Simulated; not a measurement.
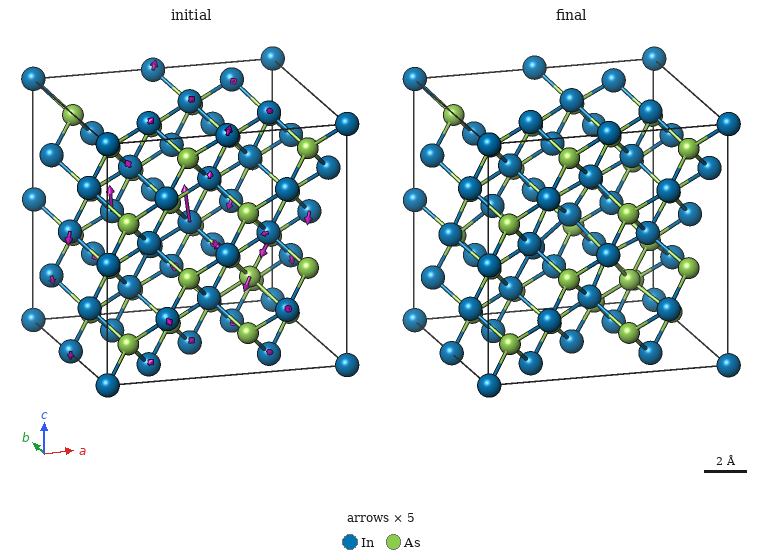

The structure of a defect cell of composition In$_{32}$As$_{32}$ before (left) and after (right) a relaxation, at one scale. The purple arrows give the displacements, 5 times their true length.

The picture is a ball-and-stick view of the cell of the calculation (origin shifted), seen slightly off an axis.

The atoms of the start lie slightly off their symmetric places, so part of the fall in energy undoes that.

Theory: DFT, PBEsol, PAW, plane waves. Set-up: plane-wave cutoff 420 eV; k-point mesh 1 × 1 × 1; mesh shifted by (0.25, 0.25, 0.25); no spin polarisation; atoms relaxed in a fixed cell; force threshold 0.03 eV/Å; at most 80 steps.

Q: Summarise the run.

A: Over 6 geometry steps the energy falls by 0.880 eV per cell of the calculation. The largest force component goes from 0.98 to 0.019 eV/Å. The atom that moves furthest is an In atom (0.39 Å roughly along +c). Largest moves by element: In 0.39 Å, As 0.26 Å. The cell stays as it was. Near-neighbour distances that change, for instance: In–In 2.576 → 2.840 Å, In–In 2.649 → 2.841 Å, As–As 2.664 → 2.552 Å, As–In 2.579 → 2.687 Å. Bond angles that change, for instance: In–In–As 110.2° → 94.7°, In–In–In 109.3° → 95.9°, As–In–As 109.0° → 122.1°.

Time and hardware: the PBEsol relaxation behind this (64 atoms in its input) took 8.9 s (wall time) on one NVIDIA GB200 GPU, with 8 threads of Arm Neoverse V2. The command was `dft run in.yaml --threads 8 --pin off --max-ram 118750MiB --runs-dir r --events-out ev --progress --plain --backend cuda --devices 0, --max-vram 170GiB`. The host was shared, and the program was a development build.
